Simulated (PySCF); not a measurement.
# Run report: C2F2O2, excited-state calculation

C2F2O2 (Oxalyl fluoride), computed with TDDFT B3LYP/def2-SVPD, vertical, gas phase, core orbitals frozen in the response (PySCF 2.14.0).

The geometry comes from this level: PBE0-D3(BJ)/def2-SVP.

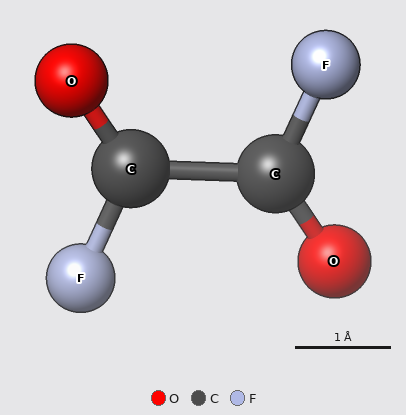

*The input geometry (ball-and-stick view, seen at a tilt).*

### Input file
```
{"job": {"kind": "uv", "xc": "B3LYP", "basis": "def2-SVPD", "ip": true}, "charge": 0, "multiplicity": 1}
O     -1.360164    -0.864738    -0.659736
C     -0.755611    -0.025665    -0.095978
F     -1.306398     1.022232     0.479579
C      0.763248     0.016152     0.081648
O      1.368298     0.846763     0.657378
F      1.314501    -1.024179    -0.506884
```

The first line tells a small driver script what to run in PySCF; the rest is the geometry in Å.

Run on 1 CPU thread, shared host.

Launch command:
```bash
OMP_NUM_THREADS=1 python <driver script> task.json out
```

### The program's output
```
coarse grid: 6520 points
cycle   1  E = -425.6603164960  dE =  1.333e+00  |g| = 1.265e+00  |ddm| = 3.128e+00
cycle   2  E = -424.3457293750  dE =  1.315e+00  |g| = 2.949e+00  |ddm| = 3.252e+00
cycle   3  E = -425.9582047973  dE = -1.612e+00  |g| = 2.635e-01  |ddm| = 2.377e+00
cycle   4  E = -425.9642768724  dE = -6.072e-03  |g| = 1.808e-01  |ddm| = 3.046e-01
cycle   5  E = -425.9696479884  dE = -5.371e-03  |g| = 1.599e-02  |ddm| = 1.156e-01
cycle   6  E = -425.9697018043  dE = -5.382e-05  |g| = 4.676e-03  |ddm| = 1.718e-02
cycle   7  E = -425.9697057344  dE = -3.930e-06  |g| = 9.358e-04  |ddm| = 3.581e-03
final grid: 68040 points
cycle   8  E = -426.0427387246  dE = -1.591e-05  |g| = 5.406e-03  |ddm| = 4.088e-02
cycle   9  E = -426.0427218823  dE =  1.684e-05  |g| = 1.105e-02  |ddm| = 1.112e-02
cycle  10  E = -426.0427436644  dE = -2.178e-05  |g| = 1.036e-03  |ddm| = 7.862e-03
cycle  11  E = -426.0427438420  dE = -1.776e-07  |g| = 1.462e-04  |ddm| = 7.677e-04
cycle  12  E = -426.0427438454  dE = -3.417e-09  |g| = 3.532e-05  |ddm| = 1.272e-04
cycle  13  E = -426.0427438457  dE = -2.757e-10  |g| = 5.892e-06  |ddm| = 3.649e-05
```

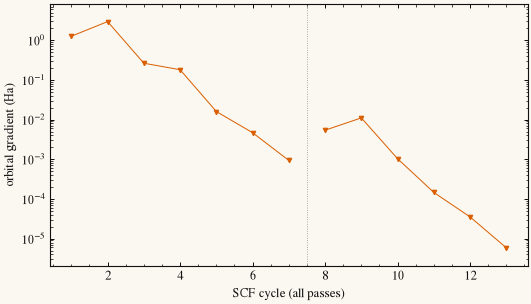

*Convergence of the self-consistent field: orbital gradient against the SCF cycle. The dotted line marks the change from a coarse to the final integration grid.*

The first 7 cycles use a coarse grid, the final grid takes over at cycle 8, and the field converges after 13 cycles in all.

```
converged SCF energy = -426.0427438457

Static polarisability (au): isotropic 31.424, principal 21.432 32.075 40.766

Singlet excitations
state   eV       nm        f      main configurations
  1   4.2238    293.5   0.00021   H->L 0.99
  2   5.6641    218.9   0.00000   H-1->L 0.96
  3   7.0707    175.3   0.00029   H-4->L 0.99
  4   7.7449    160.1   0.18875   H-2->L 0.92
  5   7.7675    159.6   0.00080   H-3->L 0.94
  6   8.2380    150.5   0.00007   H->L+2 0.77, H-5->L 0.19
  7   8.5340    145.3   0.00005   H-5->L 0.79, H->L+2 0.19
  8   8.6638    143.1   0.00000   H->L+1 0.98
  9   9.4973    130.5   0.00995   H-6->L 0.96
 10   9.5933    129.2   0.08061   H->L+3 0.94

Triplet excitations (Tamm-Dancoff, eV): 3.6491 5.1725 5.4617 5.8402
Vertical ionisation energy (delta-SCF) = 12.3101 eV
Vertical electron affinity (delta-SCF) = 1.0906 eV
```

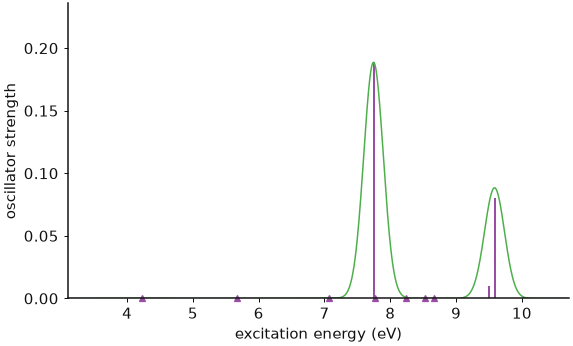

*Computed excitations as sticks (degenerate states added up, dark ones marked on the axis), with a Gaussian envelope of 0.35 eV full width at half maximum, scaled to the tallest.*

Of the 10 states the lowest lies at 4.22 eV (f = 0.000); the strongest line is at 7.74 eV, or 160 nm (f = 0.189).

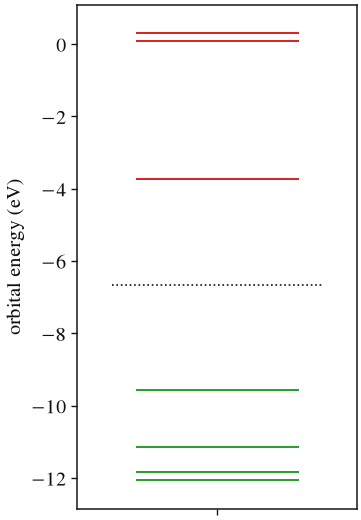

*Orbital energies near the frontier; the dotted line parts filled from empty levels, and levels within 0.02 eV of each other stand side by side.*

Highest filled −9.58 eV, lowest empty −3.72 eV, 5.86 eV apart.

### Summary

```json
{"quantity": "outcome", "value": "converged"}
{"quantity": "total energy", "value": "−426.042744 hartree"}
{"quantity": "HOMO", "value": "−9.58 eV"}
{"quantity": "LUMO", "value": "−3.72 eV"}
{"quantity": "dipole moment", "value": "0.01 D"}
{"quantity": "mean polarisability", "value": "31.42 a.u."}
{"quantity": "vertical ionisation energy", "value": "12.31 eV"}
{"quantity": "vertical electron affinity", "value": "1.09 eV"}
{"quantity": "lowest singlet excitation", "value": "4.22 eV"}
{"quantity": "wall time", "value": "19 s"}
{"quantity": "peak memory", "value": "0.58 GiB"}
```

Hardware: one thread of Intel Xeon Platinum 8375C. The machine was shared with other jobs.
